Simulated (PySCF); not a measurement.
**Run report: C$_{7}$H$_{8}$F$_{8}$, NMR shielding calculation**

C$_{7}$H$_{8}$F$_{8}$, computed with GIAO B3LYP/6-31G* NMR shielding, non-relativistic, gas phase (PySCF 2.14.0).

The geometry comes from this level: GFN2-xTB. Figures and captions count atoms from 1; the log counts them from 0 in places.

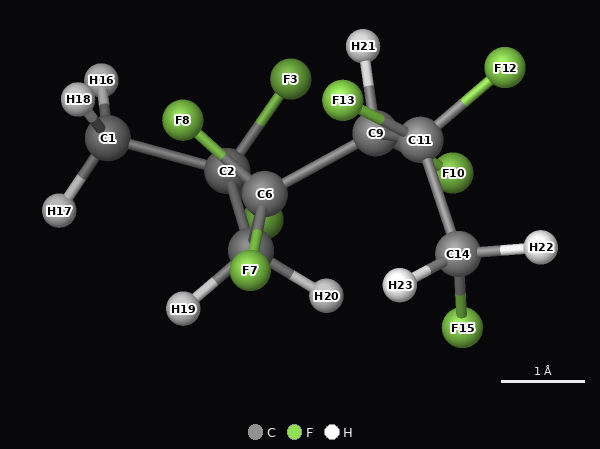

Figure 1. The input geometry (ball-and-stick view, seen at a tilt; atoms are numbered from 1 in the order of the input).

## Input
```
{"job": {"xc": "B3LYP", "basis": "6-31G*", "kind": "nmr", "pop": false}, "charge": 0, "multiplicity": 1}
C     -3.279932     0.214503     0.532351
C     -2.184119     0.675342    -0.409191
F     -1.575882     1.786588     0.101348
F     -2.744681     1.098701    -1.578703
C     -1.128211    -0.386719    -0.755275
C     -0.013845    -0.513910     0.280833
F      0.593133    -1.718339     0.109615
F     -0.521253    -0.579262     1.542214
C      1.024501     0.635988     0.251692
F      1.024424     1.263230    -0.955028
C      2.462106     0.165543     0.568645
F      3.225758     1.272357     0.764397
F      2.454497    -0.462094     1.771681
C      3.128573    -0.742146    -0.481630
F      2.406799    -0.800407    -1.633185
H     -3.948217     1.050411     0.726472
H     -3.841641    -0.589389     0.065519
H     -2.852054    -0.126875     1.469367
H     -1.617854    -1.358198    -0.840829
H     -0.671681    -0.136941    -1.716164
H      0.736153     1.380788     1.006831
H      4.117650    -0.342818    -0.726742
H      3.201024    -1.759368    -0.084140
```

The first line tells a small driver script what to run in PySCF; the rest is the geometry in Å.

Machine: 1 CPU thread, shared host.

Launch command:
```bash
OMP_NUM_THREADS=1 python <driver script> task.json out
```

## Output
```
coarse grid: 21256 points
cycle   1  E = -1069.9174796532  dE =  2.177e+00  |g| = 1.463e+00  |ddm| = 4.539e+00
cycle   2  E = -1069.3529570208  dE =  5.645e-01  |g| = 2.397e+00  |ddm| = 2.666e+00
cycle   3  E = -1070.2732688092  dE = -9.203e-01  |g| = 1.397e-01  |ddm| = 1.764e+00
cycle   4  E = -1070.2769651954  dE = -3.696e-03  |g| = 6.304e-02  |ddm| = 1.716e-01
cycle   5  E = -1070.2777657700  dE = -8.006e-04  |g| = 1.480e-02  |ddm| = 5.355e-02
cycle   6  E = -1070.2778007304  dE = -3.496e-05  |g| = 4.473e-03  |ddm| = 1.372e-02
cycle   7  E = -1070.2778041986  dE = -3.468e-06  |g| = 8.512e-04  |ddm| = 3.832e-03
final grid: 214264 points
cycle   8  E = -1070.2587168525  dE = -5.538e-05  |g| = 1.146e-02  |ddm| = 3.461e-02
cycle   9  E = -1070.2586869597  dE =  2.989e-05  |g| = 1.766e-02  |ddm| = 2.066e-02
cycle  10  E = -1070.2587409064  dE = -5.395e-05  |g| = 8.744e-04  |ddm| = 1.251e-02
cycle  11  E = -1070.2587410571  dE = -1.507e-07  |g| = 2.843e-04  |ddm| = 9.075e-04
cycle  12  E = -1070.2587410733  dE = -1.620e-08  |g| = 7.473e-05  |ddm| = 2.486e-04
cycle  13  E = -1070.2587410741  dE = -7.667e-10  |g| = 3.113e-05  |ddm| = 7.491e-05
```

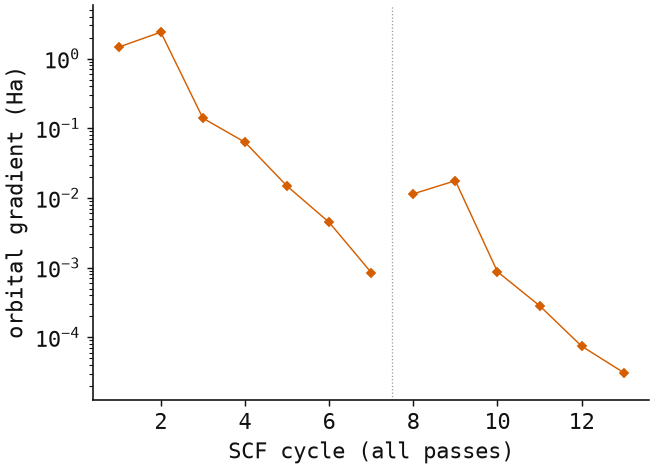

Figure 2. Convergence of the self-consistent field: orbital gradient against the SCF cycle. The dotted line marks the change from a coarse to the final integration grid. The first 7 cycles use a coarse grid, the final grid takes over at cycle 8, and the field converges after 13 cycles in all.

```
converged SCF energy = -1070.2587410741

GIAO shielding tensors (ppm)
atom      isotropic    diamagn.    paramagn.     s11        s22        s33       span
  0 C      165.369     251.890     -86.521    150.527    154.630    190.949     40.422
  1 C       72.436     236.118    -163.682     58.369     69.085     89.853     31.484
  2 F      311.194     478.724    -167.530    222.352    343.998    367.230    144.878
  3 F      293.130     468.913    -175.783    214.581    313.330    351.478    136.897
  4 C      147.841     256.591    -108.750    125.058    145.382    173.085     48.027
  5 C       71.542     242.566    -171.024     61.219     70.063     83.344     22.124
  6 F      305.863     475.276    -169.413    228.328    336.608    352.654    124.326
  7 F      312.984     475.626    -162.643    218.307    336.835    383.810    165.502
  8 C       98.100     248.047    -149.948     84.849     92.282    117.167     32.318
  9 F      399.718     473.916     -74.199    373.066    378.482    447.605     74.539
 10 C       71.986     244.920    -172.934     61.831     69.555     84.571     22.739
 11 F      301.904     468.615    -166.711    225.205    318.240    362.267    137.062
 12 F      313.551     474.487    -160.936    222.079    342.353    376.222    154.143
 13 C      105.649     238.469    -132.820     83.383     94.331    139.234     55.851
 14 F      434.255     480.403     -46.147    386.115    427.599    489.053    102.938
 15 H       30.842      27.580       3.262     27.539     28.555     36.434      8.895
 16 H       31.190      29.077       2.113     27.997     29.261     36.312      8.315
 17 H       30.523      31.355      -0.832     25.819     32.084     33.665      7.846
 18 H       30.221      32.609      -2.388     26.511     31.383     32.768      6.257
 19 H       29.328      33.282      -3.954     26.138     30.671     31.176      5.039
 20 H       27.184      31.627      -4.443     26.123     27.558     27.872      1.749
 21 H       27.303      24.951       2.352     23.377     27.922     30.610      7.233
 22 H       27.198      27.102       0.096     24.169     27.357     30.068      5.899
```

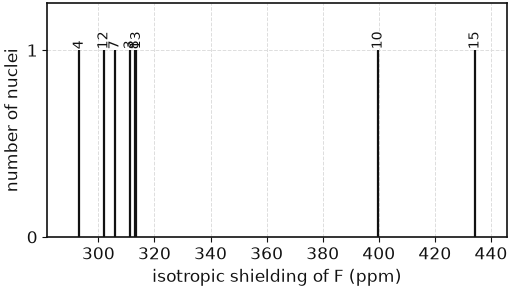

Figure 3. Isotropic shieldings of the fluorine nuclei in this fixed geometry, labelled by atom number; shielding grows to the right, so chemical shift grows to the left. The least shielded is F4 (293.1 ppm), the most shielded F15 (434.3 ppm).

## Key numbers

```tsv
quantity	value
outcome	converged
total energy	−1070.258741 hartree
HOMO	−8.74 eV
LUMO	1.35 eV
dipole moment	1.65 D
isotropic shielding, C	71.5 to 165.4 ppm
isotropic shielding, F	293.1 to 434.3 ppm
isotropic shielding, H	27.2 to 31.2 ppm
wall time	63 s
peak memory	1.3 GiB
```

Hardware used: one thread of Arm Neoverse V1. The machine was shared with other jobs.
